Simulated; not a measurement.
# GeH4OS2: rigid scan of one bond length from a Python script

How does the energy of GeH4OS2 change as one bond is stretched? The task is a rigid scan of one bond length, for GeH4OS2.

Computed with the Python package of the program. Level of theory: r2SCAN0/def2-SVP.

### Step 1. The structure

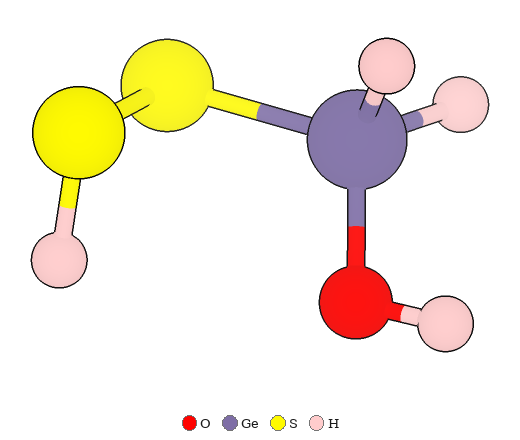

The starting structure, viewed from a chosen angle; oxygen red, germanium purple, sulfur yellow, hydrogen pink.

The script holds or builds the structure itself.

### Step 2. The code

The input, scan.py:

```python
'''Stretching a bond of GeH4OS2, the rest held rigid.'''

import dft as az
import numpy as np

geometry_ang = [
    ('O', [-1.2836, 0.7382, -0.1068]),
    ('Ge', [0.436, 0.7294, 0.1228]),
    ('S', [0.958, -1.1401, 1.1675]),
    ('S', [0.3709, -2.3392, -0.4309]),
    ('H', [-1.4869, 1.6112, -0.6444]),
    ('H', [0.8783, 1.9674, 0.9728]),
    ('H', [1.1795, 0.782, -1.2481]),
    ('H', [-0.96, -2.406, 0.1114]),
]
system = az.Crystal.molecule()
for symbol, xyz in geometry_ang:
    system = system.atom(symbol, xyz)

symbols = [site.symbol for site in system.cartesian_sites]
start = np.array([site.position_ang for site in system.cartesian_sites])
axis = (start[4] - start[0]) / np.linalg.norm(start[4] - start[0])
moving = [4]
lengths, energies = [0.92, 0.962, 1.003, 1.045, 1.087, 1.129, 1.171, 1.233], []
for length in lengths:
    xyz = start.copy()
    xyz[moving] += (length - np.linalg.norm(start[4] - start[0])) * axis
    point = az.Crystal.molecule()
    for symbol, place in zip(symbols, xyz):
        point = point.atom(symbol, place.tolist())
    calculation = (
        point.calculation()
        .basis(gaussian='def2-SVP')
        .functional('r2scan0')
    )
    data = calculation.run(threads=1, pin='off').report
    energies.append(data['free_energy_ev'])
    print(f'r = {length:6.3f} A  E = {energies[-1]:.5f} eV  <S^2> = {abs(data["mean_field"]["state"]["spin_squared"]):.3f}')

# quartic fit about the minimum
fit = np.polynomial.Polynomial.fit(lengths, np.array(energies) - min(energies), 4).convert()
roots = [r.real for r in fit.deriv().roots() if abs(r.imag) < 1e-9 and fit.deriv(2)(r.real) > 0]
r_e = min(roots, key=lambda r: abs(r - lengths[int(np.argmin(energies))]))
print(f'minimum of the fit at {r_e:.4f} A, force constant {fit.deriv(2)(r_e):.2f} eV/A^2')
```

### Step 3. What the engine is handed

The package turns the script's settings into the engine's input (first run):

```yaml
crystal:
  periodic: [false, false, false]
  atoms:
    - { symbol: O, position_ang: [-1.2836, 0.7382, -0.1068] }
    - { symbol: Ge, position_ang: [0.436, 0.7294, 0.1228] }
    - { symbol: S, position_ang: [0.958, -1.1401, 1.1675] }
    - { symbol: S, position_ang: [0.3709, -2.3392, -0.4309] }
    - { symbol: H, position_ang: [-1.462545062861124, 1.5066163299447186, -0.5799965853130363] }
    - { symbol: H, position_ang: [0.8783, 1.9674, 0.9728] }
    - { symbol: H, position_ang: [1.1795, 0.782, -1.2481] }
    - { symbol: H, position_ang: [-0.96, -2.406, 0.1114] }
basis:
  gaussian:
    orbitals: def2-SVP
hamiltonian:
  xc: r2scan0
```

### Step 4. The run

The run is started by

```
$ python scan.py
```

The log of the run:

```text
r =  0.920 A  E = -80282.63330 eV  <S^2> = 0.000
r =  0.962 A  E = -80282.68367 eV  <S^2> = 0.000
r =  1.003 A  E = -80282.64099 eV  <S^2> = 0.000
r =  1.045 A  E = -80282.52710 eV  <S^2> = 0.000
r =  1.087 A  E = -80282.36086 eV  <S^2> = 0.000
r =  1.129 A  E = -80282.15677 eV  <S^2> = 0.000
r =  1.171 A  E = -80281.92596 eV  <S^2> = 0.000
r =  1.233 A  E = -80281.55416 eV  <S^2> = 0.000
minimum of the fit at 0.9615 A, force constant 53.27 eV/A^2
```

It took 60 s on 1 thread of Arm Neoverse V1, shared host; peak memory 0.31 GiB.

### Step 5. Inputs of later runs

The engine's inputs for some of the other runs:

Run 2, against run 1:

```diff
@@ -8 +8 @@
-    - { symbol: H, position_ang: [-1.462545062861124, 1.5066163299447186, -0.5799965853130363] }
+    - { symbol: H, position_ang: [-1.4707142939917406, 1.5416962058769774, -0.6015990381208053] }
```

Run 4, against run 1:

```diff
@@ -8 +8 @@
-    - { symbol: H, position_ang: [-1.462545062861124, 1.5066163299447186, -0.5799965853130363] }
+    - { symbol: H, position_ang: [-1.4868582507498638, 1.6110207226002509, -0.6442895996218727] }
```

Run 5, against run 1:

```diff
@@ -8 +8 @@
-    - { symbol: H, position_ang: [-1.462545062861124, 1.5066163299447186, -0.5799965853130363] }
+    - { symbol: H, position_ang: [-1.4950274818804803, 1.64610059853251, -0.6658920524296418] }
```

### Step 6. Run by run

The 8 runs, in the order started:

| run | distance (Å) | energy from run 2 (eV) | SCF cycles | CPU time (s) |
| --- | --- | --- | --- | --- |
| 1 | 0.92 | 0.0504 | 16 | 7.5 |
| 2 | 0.96 | 0.0000 | 17 | 7.5 |
| 3 | 1.00 | 0.0427 | 17 | 7.4 |
| 4 | 1.04 | 0.1566 | 17 | 7.5 |
| 5 | 1.09 | 0.3228 | 17 | 7.4 |
| 6 | 1.13 | 0.5269 | 17 | 7.4 |
| 7 | 1.17 | 0.7577 | 17 | 7.3 |
| 8 | 1.23 | 1.1295 | 17 | 7.4 |

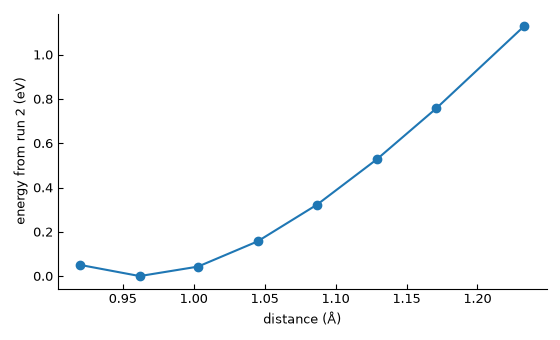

Energy against distance; lines join the points.

### Step 7. What came out

```
                        quantity     value
bond length at the fit's minimum  0.9615 Å
                   runs compared         8
                 range of energy  1.130 eV
      lowest point, distance (Å)      0.96
```

**Reading.** The curve has its lowest point inside the range, at 0.96. The ends stand 0.0504 and 1.13 eV above it. The distance scanned is the script's pair 0, 4. The rest of the molecule is held rigid at a force-field or estimated start geometry, and the basis set is modest; single-reference methods fail as a bond breaks. The orbitals are restricted, so S² is zero by construction.
